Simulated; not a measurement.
# MnBC3: one candidate of a structure search

The task: take a trial cell of MnBC3 to zero force and stress.

Computed with an electronic-structure code (DFT PBE, scalar-relativistic, plane waves, PAW, unless a step's input says otherwise).

## (1) Starting point

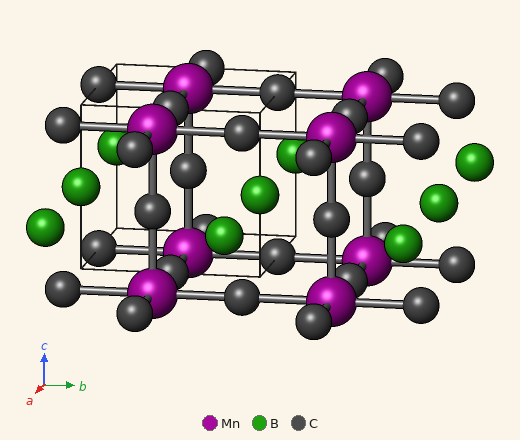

The starting structure, seen slightly off an axis (manganese purple, boron green, carbon dark grey). 2×2×1 cells are drawn. Atoms on the faces are drawn again on the opposite ones.

Structure file:

```
Mn B C
1.0
     4.13907    0.00000    0.00000
     0.00000    4.13907    0.00000
     0.00000    0.00000    3.82103
Mn B C
1 1 3
Direct
  0.50000 0.50000 0.00000
  0.00000 0.00000 0.50000
  0.00000 0.50000 0.00000
  0.50000 0.00000 0.00000
  0.50000 0.50000 0.50000
```

A structure generator made this guess: random cell by space group and Wyckoff sites (P4/mmm, No. 123). Its size is a rough estimate.

## (2) The guess as it stands, on a coarse mesh

The input, input.yaml:

```yaml
crystal:
  lattice:
    - [4.13907466, 0.0, 0.0]
    - [0.0, 4.13907466, 0.0]
    - [0.0, 0.0, 3.82102937]
  atoms:
    - { symbol: Mn, position: [0.5, 0.5, 0.0], spin: 4.0 }
    - { symbol: B, position: [0.0, 0.0, 0.5] }
    - { symbol: C, position: [0.0, 0.5, 0.0] }
    - { symbol: C, position: [0.5, 0.0, 0.0] }
    - { symbol: C, position: [0.5, 0.5, 0.5] }
basis:
  ecutwfc: 420
kpoints:
  mp_grid: { grid: [4, 4, 4] }
hamiltonian:
  xc: pbe
scf:
  occupations: { method: gaussian, width: 0.1 }
  lower_state_search: "off"
output:
  forces: true
  stress: true
  eigenvalues: true
  populations: true
magnetization:
  spin_polarized: true
```

The run is started by

```
$ dft run input.yaml --threads 1 --pin off --max-ram 2560MiB --backend cpu --events-out ev --progress --plain --runs-dir out
```

The program printed, shortened:

```text
[...]
SCF converged after 19 iterations
Magnetization: 0.3296 μB (15.1648 up, 14.8352 down)
Absolute magnetization: 0.5164 μB (∫|ρ↑−ρ↓|, with the PAW one-centre terms)
Spin contamination: 0.0430 ħ² per cell (⟨S²⟩ above its minimum at these occupations)
Per-site moments (μB) at R_I (Å): [(0.3079700308831377, 0.7880873075625), (0.04782025837406729, 1.1618339941466258), (-0.012390999070143304, 0.8536841486250001), (-0.012390999070143238, 0.8536841486250001), (-0.03544342286007217, 0.7880873075625)]
Free energy (F): -4793.565959 eV
[...]
E sigma→0 (E₀):  -4793.557326 eV
Entropy (-TS):   -0.017266 eV (-3.453 meV/atom)
Fermi energy:    6.041748 eV
[...]
--- Forces (eV/Å), atoms counted from 1 ---
  atom   1  Mn     0.00000000     0.00000000     0.00000000
  atom   2  B     -0.00000000     0.00000000     0.00000000
  atom   3  C      0.00000000     0.00000000     0.00000000
  atom   4  C      0.00000000     0.00000000     0.00000000
  atom   5  C      0.00000000    -0.00000000     0.00000000
[...]
--- Stress (GPa, compression-positive) ---
      -27.329971       0.000000       0.000000
        0.000000     -27.329971       0.000000
        0.000000       0.000000     -17.111308
  P = ⅓ Tr σ = -23.9238 GPa (-239.238 kbar)
--- Band table (eV; the first three rows and the last of 36) ---
  k-point 0 ↑: bands = ["-74.0217", "-42.7546", "-42.7380", "-42.7380", "-6.3554", "-2.9408", "-2.8769", "2.2529", "2.3831", "2.3831", "2.9835", "4.6879", "4.7559", "4.7559", "6.4388", "6.4388", "6.7376", "6.7706", "6.9698", "7.2894", "7.2894", "7.2940"]
[...]
--- Löwdin populations: 5 sites ---
  site symbol       q [e]    m [muB]
     0     Mn     14.2345     0.3521
     1      B      2.9063     0.0690
     2      C      4.2646    -0.0145
     3      C      4.2646    -0.0145
     4      C      4.2485    -0.0624
  spilling = 0.002714 (of n_electrons = 30.000000)
```

Wall time 10 s (1 thread of Intel Xeon at 2.70GHz, shared host); peak memory 0.37 GiB.

By site:

| atom | moment in the atom's sphere (μB) | Löwdin electrons |
| --- | --- | --- |
| Mn1 | 0.31 | 14.23 |
| B2 | 0.05 | 2.91 |
| C3 | -0.01 | 4.26 |
| C4 | -0.01 | 4.26 |
| C5 | -0.04 | 4.25 |

From the probe: pressure -23.9 GPa, largest force 0.00 eV/Å, gap on this mesh none (metal). A cheap, loose relaxation comes first.

## (3) Rough relaxation on the coarse mesh

Edit input.yaml of step 2 so:

```diff
@@ -27 +27,6 @@
   spin_polarized: true
+relax:
+  adjacent_minimum: "off"
+  f_tol: 0.04
+  max_steps: 70
+  cell: { stress_tol: 0.4 }
```

The run is started by

```
$ dft run input.yaml --threads 1 --pin off --max-ram 2560MiB --backend cpu --events-out ev --progress --plain --runs-dir out
```

The program printed:

```text
Warning: RAYON_NUM_THREADS=1 ignored (pool sized by the plan → 1); use --threads N
Engine: dft, x86_64-unknown-linux-gnu
Pseudopotentials: kind: paw
Pseudopotential: Mn, paw, valence charge 15, recommended cutoff 420 eV (normal), Mn.paw
Pseudopotential: B, paw, valence charge 3, recommended cutoff 420 eV (normal), B.paw
Pseudopotential: C, paw, valence charge 4, recommended cutoff 420 eV (normal), C.paw
Functional definition: PBE
  parameter kappa = 0.804
  parameter beta = 0.06672455060314922
  exchange = pbe_x(kappa = kappa, mu = beta*pi^2/3)
  correlation = pbe_c(beta = beta)
Crystal: 5 atoms, lattice volume = 65.462 Å³
Basis set: ecut = 420 eV, 1309 PW (Γ), exchange–correlation on 60×60×54 points (8 copies of the dense FFT grid, shifted against one another)
Bands: 22, of which v1, the nominal top of the filled ones, is band 15 counted from 1 (14 counted from 0)
Symmetry: 16 space group operations
Space group: P4/mmm (ITA 123), of the structure as read, at distance tolerance 4.0e-5 Å
Magnetic group: BNS 123.339 (UNI 999), of the structure as read, at distance tolerance 4.0e-5 Å
k-points: 18 of 64
Non-local potential: Mn, projectors of the file, l = 0: 3, l = 1: 2, l = 2: 3, l = 3: 1
Non-local potential: B, projectors of the file, l = 0: 2, l = 1: 2, l = 2: 1
Non-local potential: C, projectors of the file, l = 0: 2, l = 1: 2, l = 2: 1
PAW form: soft (Blöchl's): semilocal exchange-correlation on the pseudo side does not see the compensation charge
PAW one-centre angular grid: Mn, 590 points (default); XC on 64 Gauss nodes
PAW one-centre angular grid: B, 110 points (default); XC on 64 Gauss nodes
PAW one-centre angular grid: C, 110 points (default); XC on 64 Gauss nodes
Starting moments: Σ|m| = 4 μB on 1 of 5 sites
Initial wavefunctions: pseudopotential atomic-orbital guess
Functional: x = pbe(κ = 0.804, μ = 0.2195149727645171), c = pbe(β = 0.06672455060314922)
SCF iter   1: F=—  HF=-4795.150144 eV  |F-HF|=—  |Δ(HF+E_count)|=         —  Δρ=1.34e-1 (↑4.28e-2 ↓1.34e-1)  dr2=2.09e1  dr2_m=3.33e0  M=1.726 μB ∫|m|=2.318 μB  β_m=0.30  ethr=3.10e-3  ⟨swp⟩=5.5  Hψ=3242  notcnv=0
preconditioner: auto → Kerker (q_TF=auto, 2.396 Å⁻¹)  [metal: Δε(μ)=0.084 eV  Ē_g=6.958 eV  σ=0.100 eV  W_gap=0.42  n_scr=18 (ndim 8)  ℏωp=21.5 eV  f_vac=0.000  D(μ)=1.52/eV (n_scr^D=6)]
spin=Collinear: Kerker preconditioning applied to the charge; magnetization (m = ρ↑ − ρ↓) channel mixes plain (no charge-response kernel on spin).
SCF iter   2: F=—  HF=-4794.083814 eV  |F-HF|=—  |Δ(HF+E_count)|=    1.07e0  Δρ=1.48e-1 (↑1.48e-1 ↓5.22e-2)  dr2=1.01e1  dr2_m=4.43e0  M=1.218 μB ∫|m|=2.516 μB  β_m=0.30  ethr=3.10e-3  ⟨swp⟩=3.0  Hψ=1880  notcnv=0  defer=62
Mixer restart at iter 2: flushing history
spin-set hold released at iteration 2 (the charge has settled, or the pull on large starting moments outlasts its swing): the magnetisation degrees of freedom join the quasi-Newton model from the next iteration; the mixer history was flushed
SCF iter   3: F=—  HF=-4794.030779 eV  |F-HF|=—  |Δ(HF+E_count)|=   5.30e-2  Δρ=1.08e-1 (↑2.34e-2 ↓1.08e-1)  dr2=1.22e1  dr2_m=1.86e0  M=1.460 μB ∫|m|=2.282 μB  β_m=0.30  ethr=3.10e-3  ⟨swp⟩=3.1  Hψ=1904  notcnv=0  defer=54
SCF iter   4: F=—  HF=-4793.545016 eV  |F-HF|=—  |Δ(HF+E_count)|=   4.86e-1  Δρ=8.84e-2 (↑8.84e-2 ↓3.02e-2)  dr2=3.17e0  dr2_m=1.64e0  M=1.127 μB ∫|m|=2.364 μB  β_m=0.27  ethr=3.10e-3  ⟨swp⟩=3.1  Hψ=1876  notcnv=0  defer=58
SCF iter   5: F=—  HF=-4793.397976 eV  |F-HF|=—  |Δ(HF+E_count)|=   1.47e-1  Δρ=4.59e-2 (↑4.59e-2 ↓2.12e-2)  dr2=6.10e-1  dr2_m=5.86e-1  M=1.032 μB ∫|m|=2.231 μB  β_m=0.44  ethr=3.10e-3  ⟨swp⟩=2.5  Hψ=1420  notcnv=0  defer=57
SCF iter   6: F=—  HF=-4793.441122 eV  |F-HF|=—  |Δ(HF+E_count)|=   4.31e-2  Δρ=2.00e-2 (↑1.69e-2 ↓2.00e-2)  dr2=5.59e-2  dr2_m=2.01e-1  M=0.675 μB ∫|m|=1.814 μB  β_m=0.66  ethr=2.03e-3  ⟨swp⟩=2.7  Hψ=1377  notcnv=0  defer=51
SCF iter   7: F=—  HF=-4793.519030 eV  |F-HF|=—  |Δ(HF+E_count)|=   7.79e-2  Δρ=1.43e-2 (↑1.43e-2 ↓5.63e-3)  dr2=9.18e-2  dr2_m=5.26e-2  M=0.415 μB ∫|m|=1.405 μB  β_m=0.83  ethr=1.86e-4  ⟨swp⟩=2.2  Hψ=1457  notcnv=0  defer=51
SCF iter   8: F=—  HF=-4793.557039 eV  |F-HF|=—  |Δ(HF+E_count)|=   3.80e-2  Δρ=1.48e-2 (↑3.22e-3 ↓1.48e-2)  dr2=2.26e-1  dr2_m=2.35e-2  M=0.450 μB ∫|m|=1.133 μB  β_m=0.81  ethr=1.86e-4  ⟨swp⟩=2.2  Hψ=1324  notcnv=0  defer=47
SCF iter   9: F=—  HF=-4793.558137 eV  |F-HF|=—  |Δ(HF+E_count)|=   1.10e-3  Δρ=9.32e-3 (↑8.69e-4 ↓9.32e-3)  dr2=6.92e-2  dr2_m=1.22e-2  M=0.394 μB ∫|m|=0.964 μB  β_m=0.91  ethr=1.86e-4  ⟨swp⟩=1.6  Hψ=1014  notcnv=0  defer=47
SCF iter  10: F=—  HF=-4793.564663 eV  |F-HF|=—  |Δ(HF+E_count)|=   6.53e-3  Δρ=2.64e-3 (↑2.64e-3 ↓9.07e-4)  dr2=3.09e-3  dr2_m=1.63e-3  M=0.318 μB ∫|m|=0.676 μB  β_m=0.95  ethr=1.86e-4  ⟨swp⟩=1.6  Hψ=985  notcnv=0  defer=47
SCF iter  11: F=—  HF=-4793.566094 eV  |F-HF|=—  |Δ(HF+E_count)|=   1.43e-3  Δρ=7.76e-4 (↑7.76e-4 ↓5.60e-4)  dr2=7.49e-4  dr2_m=5.38e-5  M=0.317 μB ∫|m|=0.542 μB  β_m=0.84  ethr=1.03e-5  ⟨swp⟩=2.1  Hψ=1215  notcnv=0  defer=46
SCF iter  12: F=—  HF=-4793.566081 eV  |F-HF|=—  |Δ(HF+E_count)|=   1.29e-5  Δρ=3.13e-4 (↑2.18e-4 ↓3.13e-4)  dr2=3.13e-5  dr2_m=2.16e-5  M=0.322 μB ∫|m|=0.514 μB  β_m=0.92  ethr=2.50e-6  ⟨swp⟩=1.5  Hψ=955  notcnv=0  defer=46
SCF iter  13: F=—  HF=-4793.565956 eV  |F-HF|=—  |Δ(HF+E_count)|=   1.25e-4  Δρ=1.78e-4 (↑1.78e-4 ↓8.54e-5)  dr2=4.25e-5  dr2_m=3.20e-6  M=0.327 μB ∫|m|=0.521 μB  β_m=0.92  ethr=1.04e-7  ⟨swp⟩=2.0  Hψ=1289  notcnv=0  defer=46
SCF iter  14: F=—  HF=-4793.565958 eV  |F-HF|=—  |Δ(HF+E_count)|=   2.40e-6  Δρ=8.13e-5 (↑8.13e-5 ↓3.33e-5)  dr2=8.43e-6  dr2_m=5.75e-7  M=0.328 μB ∫|m|=0.517 μB  β_m=0.88  ethr=1.04e-7  ⟨swp⟩=2.1  Hψ=1025  notcnv=0  defer=46
SCF iter  15: F=—  HF=-4793.565958 eV  |F-HF|=—  |Δ(HF+E_count)|=   2.32e-7  Δρ=2.19e-5 (↑1.86e-5 ↓2.19e-5)  dr2=6.21e-7  dr2_m=1.61e-7  M=0.329 μB ∫|m|=0.516 μB  β_m=0.94  ethr=2.81e-8  ⟨swp⟩=2.1  Hψ=1011  notcnv=0  defer=46
iter 16 did not close the SCF: its close was put off for a magnetic moment that had not settled (scf_convergence_deferred on its scf_iter line)
SCF iter  16: F=-4793.565959 eV  HF=-4793.565959 eV  |F-HF|=2.44e-10  |Δ(HF+E_count)|=   4.17e-7  Δρ=7.89e-6 (↑7.14e-6 ↓7.89e-6)  dr2=4.47e-8  dr2_m=2.87e-8  M=0.329 μB ∫|m|=0.516 μB  β_m=0.97  ethr=3.33e-10  ⟨swp⟩=7.8  Hψ=3593  notcnv=0
iter 17 did not close the SCF: its close was put off for a magnetic moment that had not settled (scf_convergence_deferred on its scf_iter line)
SCF iter  17: F=-4793.565959 eV  HF=-4793.565959 eV  |F-HF|=9.64e-11  |Δ(HF+E_count)|=   6.77e-8  Δρ=2.07e-6 (↑2.07e-6 ↓2.05e-6)  dr2=3.12e-9  dr2_m=2.04e-9  M=0.330 μB ∫|m|=0.516 μB  β_m=0.99  ethr=1.49e-10  ⟨swp⟩=2.1  Hψ=2394  notcnv=0
iter 18 did not close the SCF: its close was put off for a magnetic moment that had not settled (scf_convergence_deferred on its scf_iter line)
SCF iter  18: F=-4793.565959 eV  HF=-4793.565959 eV  |F-HF|=1.53e-9  |Δ(HF+E_count)|=   4.02e-9  Δρ=1.54e-6 (↑1.54e-6 ↓1.13e-6)  dr2=2.43e-9  dr2_m=5.18e-10  M=0.330 μB ∫|m|=0.516 μB  β_m=0.99  ethr=1.04e-11  ⟨swp⟩=1.5  Hψ=2125  notcnv=0
SCF iter  19: F=-4793.565959 eV  HF=-4793.565959 eV  |F-HF|=2.57e-9  |Δ(HF+E_count)|=   1.06e-9  Δρ=1.37e-6 (↑1.37e-6 ↓7.97e-7)  dr2=2.82e-9  dr2_m=1.58e-10  M=0.330 μB ∫|m|=0.516 μB  ethr=8.08e-12  ⟨swp⟩=1.5  Hψ=2062  notcnv=0
SCF 1 converged in 19 iterations: F = -4793.565959 eV  dr2 = 2.82e-9
relax step   1: F+E_penalty+E_count = -4793.56595877 eV  Δ(F+E_penalty+E_count) = +0.000e0 eV  max|allowed force component| = 7.841e-29 eV/Å  Δτ_max = 0.0000 Å  P = -23.924 GPa  Ω = 65.462 Å³  (19 SCF iters, dr2 threshold 1.00e-7 eV, accepted)
[... 35 lines left out ...]
relax step   2: F+E_penalty+E_count = -4794.59322169 eV  Δ(F+E_penalty+E_count) = -1.027e0 eV  max|allowed force component| = 4.039e-29 eV/Å  Δτ_max = 0.0000 Å  P = -15.000 GPa  Ω = 57.931 Å³  energy of the carried Pulay correction = +1.271e-2 eV  (21 SCF iters, dr2 threshold 5.00e-7 eV, accepted)
[... 23 lines left out ...]
relax step   3: F+E_penalty+E_count = -4794.97418231 eV  Δ(F+E_penalty+E_count) = -3.810e-1 eV  max|allowed force component| = 3.960e-29 eV/Å  Δτ_max = 0.0000 Å  P = +1.191 GPa  Ω = 51.380 Å³  energy of the carried Pulay correction = +2.510e-2 eV  (14 SCF iters, dr2 threshold 5.00e-7 eV, accepted)
[... 22 lines left out ...]
relax step   4: F+E_penalty+E_count = -4794.97714670 eV  Δ(F+E_penalty+E_count) = -2.964e-3 eV  max|allowed force component| = 1.057e-29 eV/Å  Δτ_max = 0.0000 Å  P = -0.078 GPa  Ω = 51.736 Å³  energy of the carried Pulay correction = +2.439e-2 eV  (12 SCF iters, dr2 threshold 5.00e-7 eV, accepted)
[... 22 lines left out ...]
relax step   5: F+E_penalty+E_count = -4794.97786371 eV  Δ(F+E_penalty+E_count) = -7.170e-4 eV  max|allowed force component| = 3.992e-29 eV/Å  Δτ_max = 0.0000 Å  P = -0.011 GPa  Ω = 51.713 Å³  energy of the carried Pulay correction = +2.444e-2 eV  (11 SCF iters, dr2 threshold 5.00e-7 eV, accepted)
[... 14 lines left out ...]
relax step   6: F+E_penalty+E_count = -4794.96915960 eV  Δ(F+E_penalty+E_count) = +8.704e-3 eV  max|allowed force component| = 9.841e-30 eV/Å  Δτ_max = 0.0000 Å  P = -0.297 GPa  Ω = 51.713 Å³  stress off target by 3.74e-1 GPa  SCF on the basis re-selected at this cell (its energy is not comparable with the rows above)  (7 SCF iters)
basis re-selected at this cell: Δ(F+E_penalty+E_count) = +8.704e-3 eV, ΔP = -0.286 GPa vs the last step (what re-selecting the basis moved, of the pressure what is left beyond the Pulay correction that the steps carried, after the strain that the cell walked since its last selection, with what the two solves' SCF thresholds leave and, on support functions, any second-order correction that the steps lacked; it is no measure of the basis error at this ecutwfc). The dense FFT grid was sized anew with the basis: this SCF ran on 25×25×25 points, the steps before it on 30×30×27, so part of this shift can come from that change (see relax.cell in the input reference). This SCF's stress stands 3.74e-1 GPa from its target on what of the cell is left free (relax.cell.stress_tol is 4.00e-1 GPa) and its largest allowed force component is 9.84e-30 eV/Å (relax.f_tol is 4.00e-2 eV/Å): within both
SCF converged after 7 iterations
Magnetization: 0.0000 μB (15.0000 up, 15.0000 down)
Absolute magnetization: 0.0000 μB (∫|ρ↑−ρ↓|, with the PAW one-centre terms)
Spin contamination: 0.0000 ħ² per cell (⟨S²⟩ above its minimum at these occupations)
Per-site moments (μB) at R_I (Å): [(7.599695506068976e-6, 0.767622613598047), (2.5106710603511955e-6, 1.0864203577133622), (7.276185259926634e-8, 0.7688073339575616), (7.276185246360774e-8, 0.7688073339575616), (3.63264908612354e-8, 0.767622613598047)]
Free energy (F): -4794.969160 eV
Harris-Foulkes:  -4794.969160 eV  (|F-HF|=4.57e-10)
Internal energy: -4794.950579 eV  (E = F + TS)
E sigma→0 (E₀):  -4794.959869 eV
Entropy (-TS):   -0.018581 eV (-3.716 meV/atom)
Fermi energy:    9.141863 eV
--- Per-component energies (eV) ---
  E_band       = -303.342941
  E_kinetic    = 581.453104
  E_local      = -3077.572793  (includes V_loc(G=0)·N_el)
  E_nonlocal   = 330.451197
  E_hartree    = 1257.615002
  E_xc         = -282.729659
  E_vxc        = -352.758542  (∫ρ·V_xc dr)
  E_paw        = -1662.594596  (= ΣΔE_a)
  E_vpaw       = -300.147262  (= ΣTr[D̂ρ^β])
  E_aug_tail   = -0.000001  (compensation charges beyond the density's cutoff)
  E_ewald      = -1941.572833
  E_smearing   = -0.018581  (= −TS)
  E_closure    = 0.000000  (closes the sum)
  Σ components = -4794.969160   (vs F -4794.969160, Δ=0.00e0)
--- Forces (eV/Å), atoms counted from 1 ---
  atom   1  Mn    -0.00000000     0.00000000     0.00000000
  atom   2  B     -0.00000000    -0.00000000     0.00000000
  atom   3  C      0.00000000    -0.00000000     0.00000000
  atom   4  C     -0.00000000     0.00000000     0.00000000
  atom   5  C      0.00000000     0.00000000     0.00000000
  max |Σ_I F_I| component: 1.54e-29 eV/Å
--- Stress (GPa, compression-positive) ---
       -0.374220       0.000000       0.000000
        0.000000      -0.374220       0.000000
        0.000000       0.000000      -0.142161
  P = ⅓ Tr σ = -0.2969 GPa (-2.969 kbar)
--- Band table (eV; the first three rows and the last of 36) ---
  k-point 0 ↑: bands = ["-71.0183", "-39.8083", "-39.8044", "-39.8044", "-5.0120", "-0.5398", "-0.5377", "4.5975", "4.5975", "4.6133", "5.6867", "7.4676", "7.4676", "7.4701", "9.6955", "9.6955", "9.6972", "10.1982", "10.1982", "10.1995", "10.8640", "10.8792"]
  k-point 1 ↑: bands = ["-71.0184", "-39.8086", "-39.8041", "-39.8041", "-4.4834", "-1.0365", "-0.4507", "3.4772", "4.8220", "4.8220", "6.1553", "6.7949", "6.7949", "7.4910", "8.9964", "9.2972", "10.1693", "10.1693", "10.3141", "10.3141", "11.0160", "12.0894"]
  k-point 2 ↑: bands = ["-71.0184", "-39.8090", "-39.8037", "-39.8037", "-3.4974", "-2.1777", "-0.3593", "3.8134", "4.7255", "5.1511", "5.1511", "6.2026", "6.2026", "7.5121", "8.4400", "10.1269", "10.1269", "10.6682", "10.6682", "10.7761", "10.9611", "11.0828"]
  k-point 17 ↓: bands = ["-71.0186", "-39.8076", "-39.8037", "-39.8037", "-0.4458", "-0.4452", "-0.4452", "2.6056", "2.6056", "2.6133", "2.9151", "4.0325", "4.0450", "4.1261", "9.4380", "9.4417", "9.4417", "11.9916", "12.0023", "12.0023", "14.6995", "14.6995"]
--- Relaxed structure (5 steps of the walk, 5 accepted, 1 SCFs on fresh bases) ---
  F+E_penalty+E_count = -4794.96915960 eV   max|allowed force component| = 9.841e-30 eV/Å   (the final SCF, on the basis selected at the relaxed cell)
  cell:  # Å, volume = 51.7131 Å³
    - [3.727550710097268, 6.37888098616683e-33, 0.0]
    - [6.37888098616683e-33, 3.727550710097268, 0.0]
    - [0.0, 0.0, 3.7218066113844706]
  atoms:
    - { symbol: Mn, position: [0.5, 0.5, 0.0] }
    - { symbol: B, position: [5.894462495679346e-35, 9.651432578494397e-36, 0.49999999999999994] }
    - { symbol: C, position: [-2.1756619202368653e-35, 0.5, 0.0] }
    - { symbol: C, position: [0.5, -2.7082174278637794e-36, 0.0] }
    - { symbol: C, position: [0.5, 0.5, 0.49999999999999994] }
--- Löwdin populations: 5 sites ---
  site symbol       q [e]    m [muB]
     0     Mn     14.3287     0.0000
     1      B      2.8731     0.0000
     2      C      4.2356     0.0000
     3      C      4.2356     0.0000
     4      C      4.2344     0.0000
  spilling = 0.003091 (of n_electrons = 30.000000)
```

It took 48 s on 1 thread of Intel Xeon at 2.70GHz, shared host; peak memory 0.39 GiB.

Relaxation path:

```csv
step,energy from step 1 (eV/cell),largest force component (eV/Å),pressure (GPa),volume (Å³)
1,0.0000,0.0000,-23.92,65.46
2,-1.0273,0.0000,-15.00,57.93
3,-1.4082,0.0000,1.19,51.38
4,-1.4112,0.0000,-0.08,51.74
5,-1.4119,0.0000,-0.01,51.71
6,-1.4032,0.0000,-0.30,51.71
```

Step 1 is the start. Step 6 repeats the geometry before it on a plane-wave basis chosen anew for that cell, so its energy need not be comparable with the rows above.

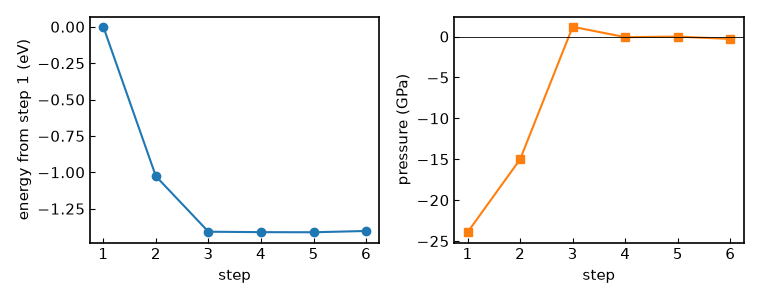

Energy and pressure along the relaxation.

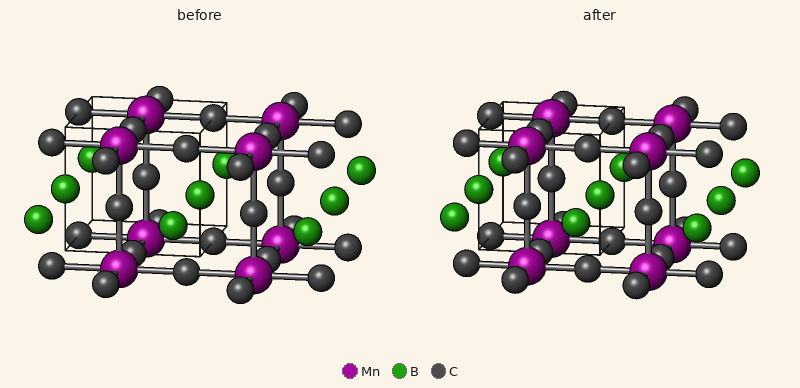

Before and after, at one scale.

|  | before | after | change |
| --- | --- | --- | --- |
| a (Å) | 4.139 | 3.728 | -9.9 % |
| b (Å) | 4.139 | 3.728 | -9.9 % |
| c (Å) | 3.821 | 3.722 | -2.6 % |
| volume (Å³/atom) | 13.09 | 10.34 | -21.0 % |
| shortest distance (Å) | 1.911 | 1.861 | -2.6 % |
| space group (0.01 Å) | P4/mmm | Pm-3m | changed |

The run keeps the 16 symmetry operations of the start, so it could not have lowered the symmetry.

By site:

| atom | Löwdin electrons |
| --- | --- |
| Mn1 | 14.33 |
| B2 | 2.87 |
| C3 | 4.24 |
| C4 | 4.24 |
| C5 | 4.23 |

(Continued in part 2 of 2.)
